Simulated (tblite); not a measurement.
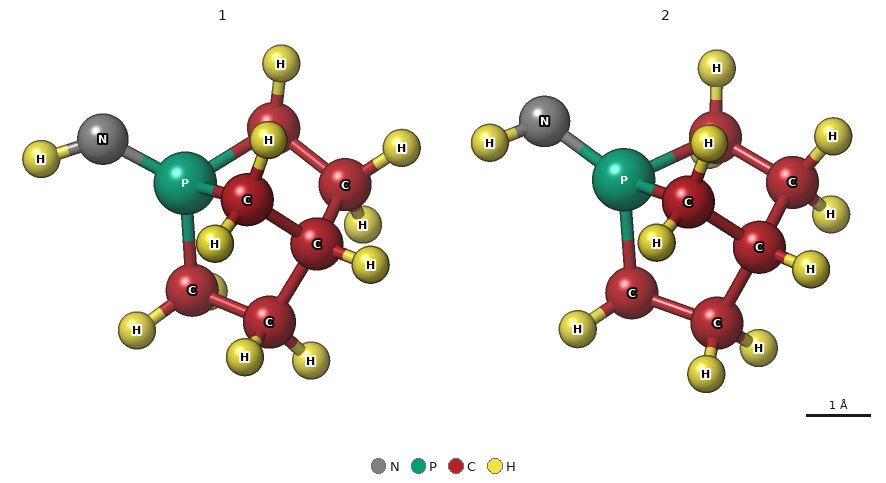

Two geometries of C₆H₁₂NP, drawn at one scale. One is the start of a relaxation, the other its converged end. The picture is a ball-and-stick view, seen at a tilt.

Theory: GFN2-xTB geometry optimisation, gas phase in tblite 0.8.0. 

Which geometry has the lower energy?

Answer. Structure 2 is the relaxed one. The atom that moves furthest after the best rigid fit is an H atom (0.49 Å). By element the largest moves are H 0.49 Å, N 0.39 Å, C 0.15 Å, P 0.09 Å. Near-neighbour distances that change, for instance: N–P 1.473 → 1.554 Å, C–P 1.783 → 1.857 Å, C–C 1.498 → 1.537 Å, C–H 1.124 → 1.092 Å. Bond angles that change, for instance: P–N–H 132.9° → 116.0°, N–P–C 117.2° → 129.5°, N–P–C 119.1° → 111.3°. Groups turn about N–P by about 40°. Over 68 geometry steps the energy falls by 19.6 kcal/mol.

Time and hardware: the GFN2-xTB geometry optimisation behind this (20 atoms in its input) took 0.81 s on one thread of Arm Neoverse N1, with a peak memory of 0.18 GiB. The host was shared with other jobs, which can slow a run.
